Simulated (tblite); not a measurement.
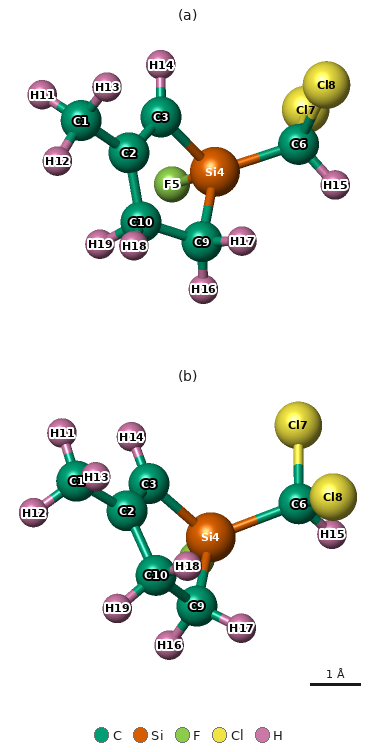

The structure of C$_{6}$H$_{9}$Cl$_{2}$FSi before (top) and after (bottom) a relaxation, at one scale.

Style: ball-and-stick. Shown from a free direction.

Computed with GFN2-xTB geometry optimisation, gas phase (tblite 0.8.0). 

Question: Summarise the run.

Answer: Over 137 geometry steps the energy falls by 82.0 kJ/mol. H18 moves most after the best rigid fit: 1.39 Å. By element the largest moves are H 1.39 Å, Cl 1.26 Å, F 0.62 Å, C 0.52 Å, Si 0.18 Å. Near-neighbour distances that change, for instance: Si4–C6 1.810 → 1.924 Å, Si4–F5 1.703 → 1.625 Å, C2–C10 1.432 → 1.505 Å, C9–C10 1.469 → 1.539 Å. Bond angles that change, for instance: F5–Si4–C6 115.2° → 102.0°, C3–Si4–F5 104.6° → 117.3°, C2–C3–H14 130.2° → 121.6°. Among other motions, torsion angles change about C1–C2 by about 60°, C9–C10 by about 55°, Si4–C6 by about 50°. The run took 2.8 s on 1 thread of Arm Neoverse N1 (shared host).
